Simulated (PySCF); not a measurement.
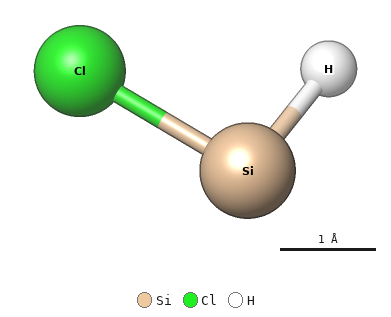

Figure 1. The starting structure (ball-and-stick view, seen at a tilt).

# Geometry relaxation, with input and output: SiHCl

System: SiHCl.
Method: PBE0/def2-TZVP, RKS, dispersion D4 (PySCF 2.14.0).

The atoms were displaced at random from an optimised geometry.

## Input file (input.py)
```python
from pyscf import gto, dft
from pyscf.geomopt.geometric_solver import kernel as optimise

mol = gto.M(
    atom='start.xyz',
    max_memory=1860,
    basis='def2-tzvp',
    verbose=3,
)

ks = dft.RKS(mol)
ks.xc = 'pbe0'
ks = ks.density_fit(auxbasis='def2-universal-jkfit')
ks.grids.level = 4
ks.disp = 'd4'
ks.max_cycle = 100
ks.conv_tol = 1e-09
converged, mol_eq = optimise(ks, maxsteps=100)
print('converged:', converged)
print(mol_eq.tostring())

ks.reset(mol_eq)
mol = mol_eq
ks.kernel()
energy = ks.e_tot
print('E = %.10f Eh' % energy)
```

## File start.xyz
```
3
ClHSi
Si    -0.565602     0.591493    -0.225172
Cl     1.270483     0.324248     0.720517
H     -0.729966    -0.987202    -0.455283
```

Run as:
```bash
OMP_NUM_THREADS=1 python input.py
```

## Output
```
#|     Arguments passed to driver run_optimizer():      |#
customengine              <pyscf.geomopt.geometric_solver.PySCFEngine object>
maxiter                   100
----------------------------------------------------------
Custom engine selected.
Bonds will be generated from interatomic distances less than 1.20 times sum of covalent radii
9 internal coordinates being used (instead of 9 Cartesians)
Internal coordinate system (atoms numbered from 1):
Distance 1-2
Distance 1-3
Angle 2-1-3
Translation-X 1-3
Translation-Y 1-3
Translation-Z 1-3
Rotation-A 1-3
Rotation-B 1-3
Rotation-C 1-3
<class 'geometric.internal.Distance'> : 2
<class 'geometric.internal.Angle'> : 1
<class 'geometric.internal.TranslationX'> : 1
<class 'geometric.internal.TranslationY'> : 1
<class 'geometric.internal.TranslationZ'> : 1
<class 'geometric.internal.RotationA'> : 1
<class 'geometric.internal.RotationB'> : 1
<class 'geometric.internal.RotationC'> : 1
> ===== Optimization Info: ====
> Job type: Energy minimization
> Maximum number of optimization cycles: 100
> Initial / maximum trust radius (Angstrom): 0.100 / 0.300
> Convergence Criteria:
> Will converge when all 5 criteria are reached:
>  |Delta-E| < 1.00e-06
>  RMS-Grad  < 3.00e-04
>  Max-Grad  < 4.50e-04
>  RMS-Disp  < 1.20e-03
>  Max-Disp  < 1.80e-03
> === End Optimization Info ===

Geometry optimization cycle 1
Cartesian coordinates (Angstrom)
 Atom        New coordinates             dX        dY        dZ
  Si  -0.565602   0.591493  -0.225172    0.000000  0.000000  0.000000
  Cl   1.270483   0.324248   0.720517   -0.000000  0.000000  0.000000
   H  -0.729966  -0.987202  -0.455283    0.000000  0.000000  0.000000

WARN: Mole.unit (angstrom) is changed to Bohr

converged SCF energy = -750.026669270481
--------------- DFRKS_Scanner gradients ---------------
         x                y                z
0 Si    -0.0019316203     0.0214802325     0.0009284567
1 Cl     0.0005086574    -0.0029537355     0.0000032308
2 H     0.0014217331    -0.0185262831    -0.0009303049
----------------------------------------------
cycle 1: E = -750.02666927  dE = -750.027  norm(grad) = 0.0286546
Step    0 : Gradient = 1.654e-02/2.159e-02 (rms/max) Energy = -750.0266692705
Hessian Eigenvalues: 5.00000e-02 5.00000e-02 5.00000e-02 ... 1.30129e-01 1.60000e-01 2.66269e-01

Geometry optimization cycle 2
Cartesian coordinates (Angstrom)
 Atom        New coordinates             dX        dY        dZ
  Si  -0.553907   0.538849  -0.223778    0.011695 -0.052644  0.001394
  Cl   1.285376   0.347496   0.730431    0.014893  0.023248  0.009914
   H  -0.756516  -0.957813  -0.466635   -0.026550  0.029389 -0.011352
converged SCF energy = -750.028288394387
--------------- DFRKS_Scanner gradients ---------------
         x                y                z
0 Si    -0.0002859301    -0.0010094161    -0.0002460442
1 Cl     0.0013996603     0.0007853671     0.0008165970
2 H    -0.0011151213     0.0002230394    -0.0005688067
----------------------------------------------
cycle 2: E = -750.028288394  dE = -0.00161912  norm(grad) = 0.00245371
Step    1 : Displace = 4.269e-02/5.395e-02 (rms/max) Trust = 1.000e-01 (=) Grad = 1.417e-03/1.801e-03 (rms/max) E (change) = -750.0282883944 (-1.619e-03) Quality = 0.964
Hessian Eigenvalues: 5.00000e-02 5.00000e-02 5.00000e-02 ... 1.19584e-01 1.86582e-01 2.67182e-01

Geometry optimization cycle 3
Cartesian coordinates (Angstrom)
 Atom        New coordinates             dX        dY        dZ
  Si  -0.558516   0.544541  -0.225682   -0.004609  0.005692 -0.001904
  Cl   1.277552   0.338243   0.725330   -0.007824 -0.009253 -0.005101
   H  -0.744041  -0.954222  -0.459683    0.012475  0.003591  0.006952
converged SCF energy = -750.028326304994
--------------- DFRKS_Scanner gradients ---------------
         x                y                z
0 Si    -0.0003116611    -0.0001489667    -0.0001812772
1 Cl     0.0001689346    -0.0001083736     0.0000853031
2 H     0.0001410459     0.0002569238     0.0000978443
----------------------------------------------
cycle 3: E = -750.028326305  dE = -3.79106e-05  norm(grad) = 0.000543344
Step    2 : Displace = 1.220e-02/1.482e-02 (rms/max) Trust = 1.414e-01 (+) Grad = 3.137e-04/3.901e-04 (rms/max) E (change) = -750.0283263050 (-3.791e-05) Quality = 0.925
Hessian Eigenvalues: 4.99984e-02 5.00000e-02 5.00000e-02 ... 1.23910e-01 2.01994e-01 2.57749e-01

Geometry optimization cycle 4
Cartesian coordinates (Angstrom)
 Atom        New coordinates             dX        dY        dZ
  Si  -0.557773   0.544524  -0.225280    0.000743 -0.000018  0.000402
  Cl   1.278056   0.339115   0.725549    0.000504  0.000872  0.000219
   H  -0.745238  -0.955065  -0.460359   -0.001197 -0.000842 -0.000676
converged SCF energy = -750.028327029312
--------------- DFRKS_Scanner gradients ---------------
         x                y                z
0 Si    -0.0001146907     0.0000682135    -0.0000575496
1 Cl     0.0001076414    -0.0000215879     0.0000608355
2 H     0.0000053690    -0.0000470732    -0.0000014060
----------------------------------------------
cycle 4: E = -750.028327029  dE = -7.24318e-07  norm(grad) = 0.000197786
Step    3 : Displace = 1.206e-03/1.623e-03 (rms/max) Trust = 2.000e-01 (+) Grad = 1.142e-04/1.453e-04 (rms/max) E (change) = -750.0283270293 (-7.243e-07) Quality = 1.030
Hessian Eigenvalues: 4.98889e-02 5.00000e-02 5.00000e-02 ... 1.42942e-01 1.73365e-01 2.51526e-01

Geometry optimization cycle 5
Cartesian coordinates (Angstrom)
 Atom        New coordinates             dX        dY        dZ
  Si  -0.557602   0.544397  -0.225188    0.000171 -0.000126  0.000092
  Cl   1.278043   0.339201   0.725399   -0.000014  0.000086 -0.000150
   H  -0.745336  -0.955009  -0.460367   -0.000098  0.000056 -0.000008
converged SCF energy = -750.028327086617
--------------- DFRKS_Scanner gradients ---------------
         x                y                z
0 Si    -0.0000301618     0.0000056806    -0.0000185711
1 Cl     0.0000319471    -0.0000015324     0.0000226855
2 H    -0.0000034703    -0.0000046010    -0.0000022227
----------------------------------------------
cycle 5: E = -750.028327087  dE = -5.73046e-08  norm(grad) = 5.35037e-05
```

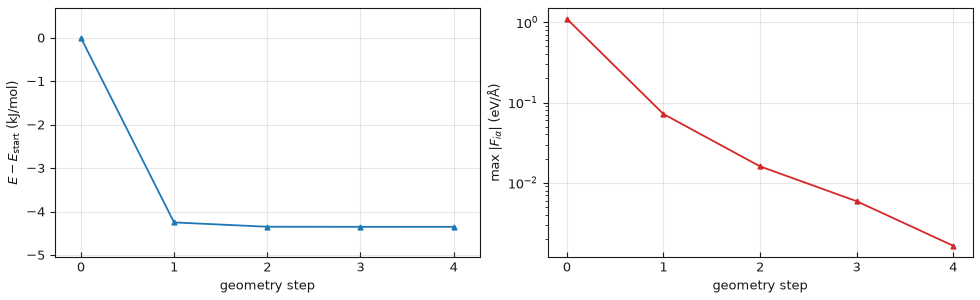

Figure 2. Progress of the relaxation, step by step (steps are counted from 0).

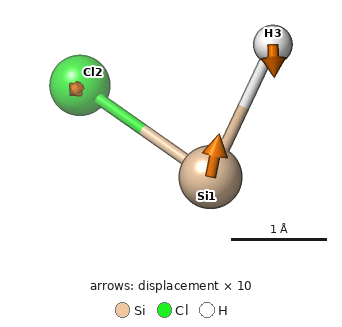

Figure 3. The starting structure with the displacements as orange arrows, magnified 10 times (ball-and-stick view, seen at a tilt). The two geometries are laid on each other by the best rigid fit. The energy falls by 4.35 kJ/mol in 4 geometry steps. The largest force component goes from 1.1 to 0.0016 eV/Å. The atom that moves furthest after the best rigid fit is Si1 (0.048 Å). Largest moves by element: Si 0.048 Å, H 0.036 Å, Cl 0.017 Å. Distances before and after: Si1–H3 1.604 → 1.529 Å, Si1–Cl2 2.083 → 2.077 Å. Among the angles that change: Cl2–Si1–H3 91.7° → 94.7°. (Atoms are counted from 1 in the order of the input.)

```
Step    4 : Displace = 1.603e-04/2.259e-04 (rms/max) Trust = 2.828e-01 (+) Grad = 3.089e-05/3.921e-05 (rms/max) E (change) = -750.0283270866 (-5.730e-08) Quality = 1.237
Hessian Eigenvalues: 4.98889e-02 5.00000e-02 5.00000e-02 ... 1.42942e-01 1.73365e-01 2.51526e-01
Converged! =D

converged: True
Si         -0.55760236        0.54439741       -0.22518759
Cl          1.27804270        0.33920125        0.72539928
H          -0.74533619       -0.95500867       -0.46036687
converged SCF energy = -750.028327086592
E = -750.0283270866 Eh
```

## Trajectory as extended XYZ (Å, eV, eV/Å), 5 frames, from step=0 to step=4
```
3
Properties=species:S:1:pos:R:3:forces:R:3 step=0 energy=-20409.26539
Si   -0.5656    0.5915   -0.2252    0.0993  -1.1046  -0.0477
Cl    1.2705    0.3242    0.7205   -0.0262   0.1519  -0.0002
H    -0.7300   -0.9872   -0.4553   -0.0731   0.9527   0.0478
3
Properties=species:S:1:pos:R:3:forces:R:3 step=1 energy=-20409.30945
Si   -0.5539    0.5388   -0.2238    0.0147   0.0519   0.0127
Cl    1.2854    0.3475    0.7304   -0.0720  -0.0404  -0.0420
H    -0.7565   -0.9578   -0.4666    0.0573  -0.0115   0.0292
3
Properties=species:S:1:pos:R:3:forces:R:3 step=2 energy=-20409.31048
Si   -0.5585    0.5445   -0.2257    0.0160   0.0077   0.0093
Cl    1.2776    0.3382    0.7253   -0.0087   0.0056  -0.0044
H    -0.7440   -0.9542   -0.4597   -0.0073  -0.0132  -0.0050
3
Properties=species:S:1:pos:R:3:forces:R:3 step=3 energy=-20409.31050
Si   -0.5578    0.5445   -0.2253    0.0059  -0.0035   0.0030
Cl    1.2781    0.3391    0.7255   -0.0055   0.0011  -0.0031
H    -0.7452   -0.9551   -0.4604   -0.0003   0.0024   0.0001
3
Properties=species:S:1:pos:R:3:forces:R:3 step=4 energy=-20409.31050
Si   -0.5576    0.5444   -0.2252    0.0016  -0.0003   0.0010
Cl    1.2780    0.3392    0.7254   -0.0016   0.0001  -0.0012
H    -0.7453   -0.9550   -0.4604    0.0002   0.0002   0.0001
```

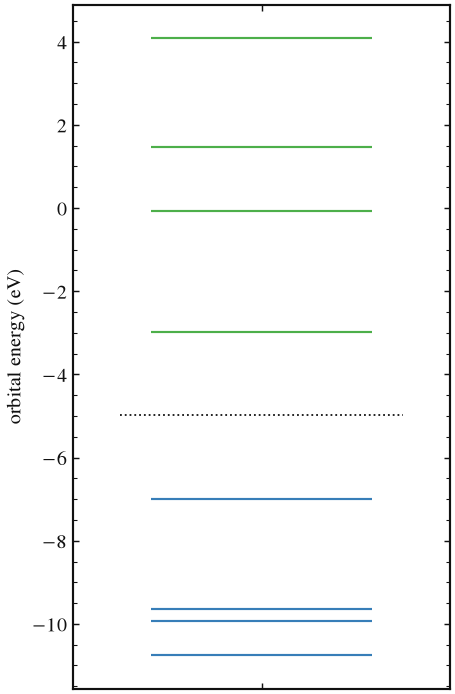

Figure 4. Orbital energies near the frontier; the dotted line parts filled from empty levels, and levels within 0.02 eV of each other stand side by side. Highest filled −6.99 eV, lowest empty −2.97 eV, 4.02 eV apart.

## Summary

```csv
quantity,value
outcome,converged
total energy,−750.028327 hartree
dispersion energy,−0.001600 hartree
basis functions,80
HOMO,−6.99 eV
LUMO,−2.97 eV
dipole moment,0.97 D
hardware,"1 thread of Arm Neoverse V2, 24 GiB of memory available, shared host"
wall time,22 s
peak memory,0.78 GiB
```
